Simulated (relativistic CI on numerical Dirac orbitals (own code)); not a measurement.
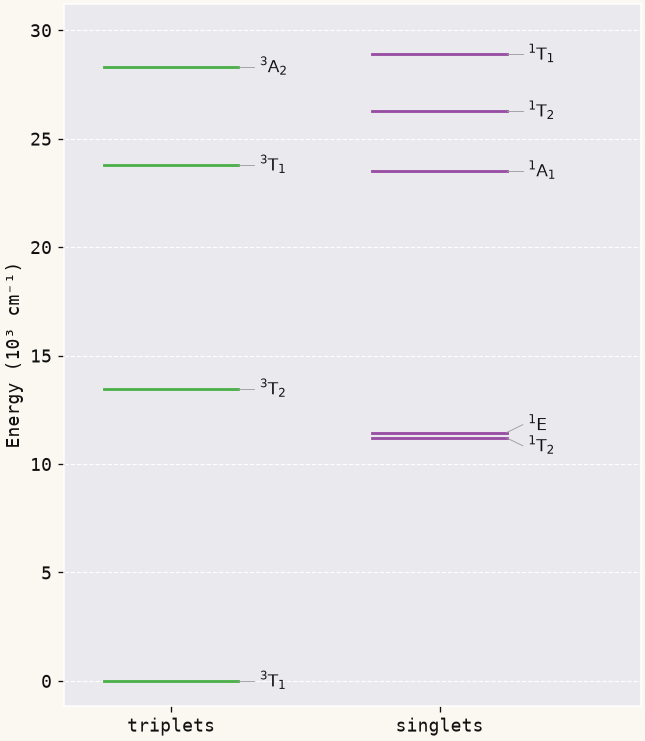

Terms of d² with B = 780 and C = 3,030 cm⁻¹ in a field of Oh symmetry with 10Dq = 14,850 cm⁻¹. Parametric ligand-field model of a d shell (Racah B and C, crystal field, no spin-orbit coupling), computed by exact diagonalisation.

### What absorption bands follow from this ladder?

The ground term is ³T₁, with 0.0 electrons in the e pair. Lowest spin-allowed bands: ³T₂ at 13,500 cm⁻¹, ³T₁ at 23,800 cm⁻¹ and ³A₂ at 28,300 cm⁻¹. Lowest spin-forbidden terms: ¹T₂ at 11,200 cm⁻¹ and ¹E at 11,400 cm⁻¹.
